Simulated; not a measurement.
Hf3Si (triplet)

Input

```
crystal:
  periodic: [false, false, false]
  atoms:
    - {symbol: Hf, position_ang: [1.243087, 0.259485, 0.540164]}
    - {symbol: Hf, position_ang: [-0.810947, 2.056215, 0.533564]}
    - {symbol: Hf, position_ang: [-1.004520, -0.250192, -0.912113]}
    - {symbol: Si, position_ang: [0.572381, -2.065498, -0.161614]}
basis:
  gaussian: {orbitals: def2-TZVP, initial_orbitals: start.molden}
magnetization: {spin_polarized: true, initial_magnetization: 2}
hamiltonian: {xc: pbe0, dispersion: d4}
scf: {omitted_lower_state_checks: [starts]}
output: {orbitals: {seedname: orbitals}}
```

Command:

```sh
dft run in.yaml --threads 4 --pin off --events-out ev --progress --plain --max-ram 3916MiB
```

Geometry: B3LYP-D4/def2-SVP; core potentials replace the inner electrons of Hf.

The calculation used an electronic-structure code, UKS PBE0-D4/def2-TZVP.

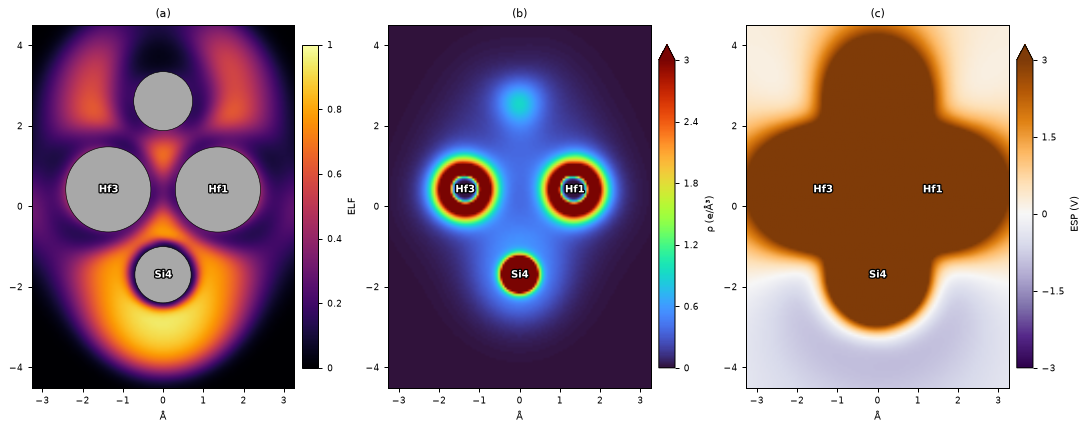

Figure 1. (a) electron localisation function; (b) electron density; (c) molecular electrostatic potential on the plane of atoms Hf1, Si4 and Hf3. Grey discs cover the atomic cores in the ELF map.

**What does the map show?**

- Atoms in the plane: Hf and Si.
- Hf–Si (2.52 Å): ρ at the midpoint is about 0.46 e/Å³; the ELF peaks at about 0.65 in the valence shell of Si, 1.0 Å from its nucleus, and is about 0.40 at the midpoint.
- Hf–Hf (2.72 Å): the density is about 0.38 e/Å³ at the midpoint; the ELF is about 0.30 at the midpoint.
- In this plane, outside the dense part of the molecule, the potential is most negative (−1.0 V) near Si4.

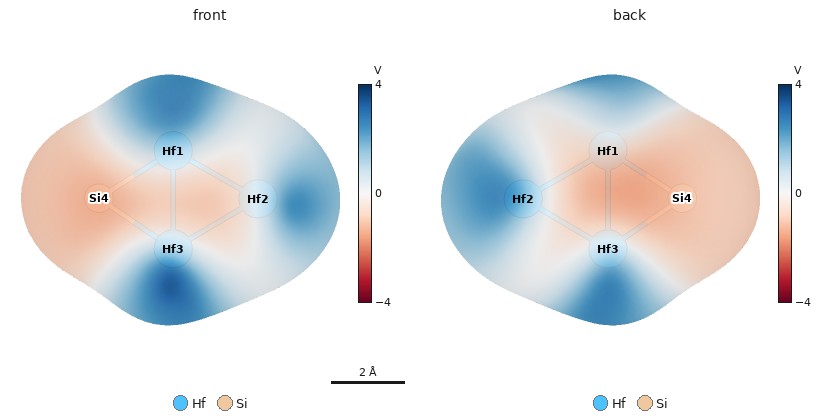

Figure 2. The electrostatic potential painted on the density surface at 0.002 e/bohr³, seen from the front and from behind; the colour scale runs from red (negative) to blue (positive).

**Where is the surface potential most negative and most positive?**

The most negative region (about −1.6 V) lies over Si4, the most positive (about +3.2 V) over Hf3.

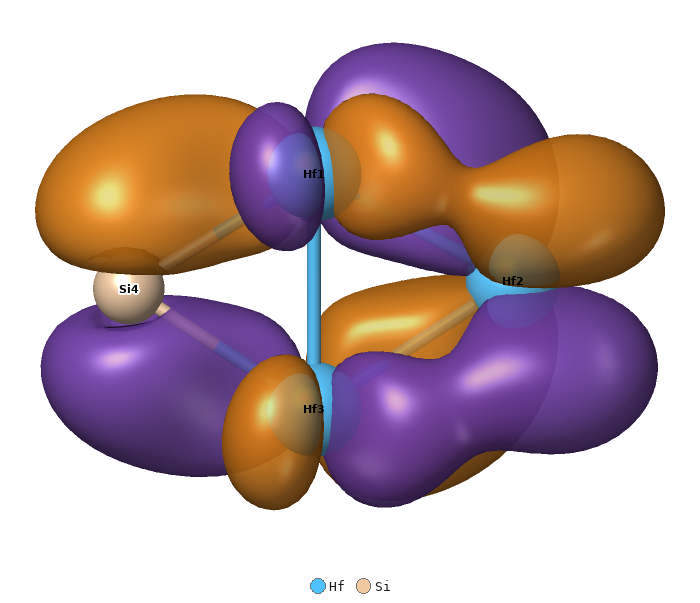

Figure 3. The HOMO−1 (α) at ±0.06 Å⁻³ᐟ² (orange and purple are the two phases), seen at a tilt.

**What is the character of this orbital?**

Its weight (Hirshfeld) is mainly on Hf2 (about 50 %), Hf1 (about 20 %), Hf3 (about 20 %) and Si4 (about 10 %). Its energy is −4.35 eV.

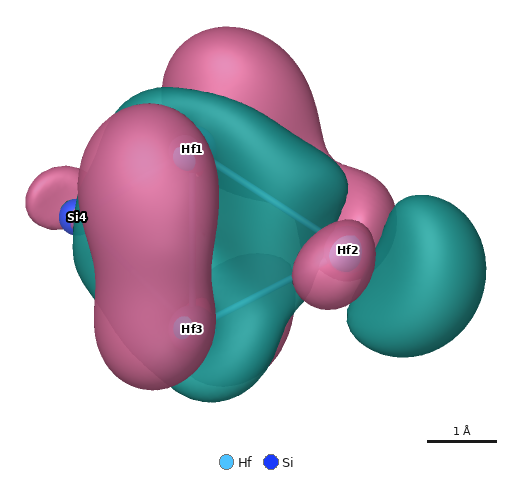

Figure 4. The HOMO (α) at ±0.08 Å⁻³ᐟ² (teal and pink are the two phases), seen at a tilt.

**Where does this orbital lie, and at what energy?**

By Hirshfeld shares it lies mainly on Hf1 (about 35 %), Hf3 (about 35 %), Hf2 (about 25 %) and Si4 (about 10 %). Its energy is −3.96 eV.

Cost: the PBE0-D4/def2-TZVP single point behind this (4 atoms in its input) needed 22 s of wall time on 4 threads of Arm Neoverse V2. The host was shared with other jobs. The program was a development build.
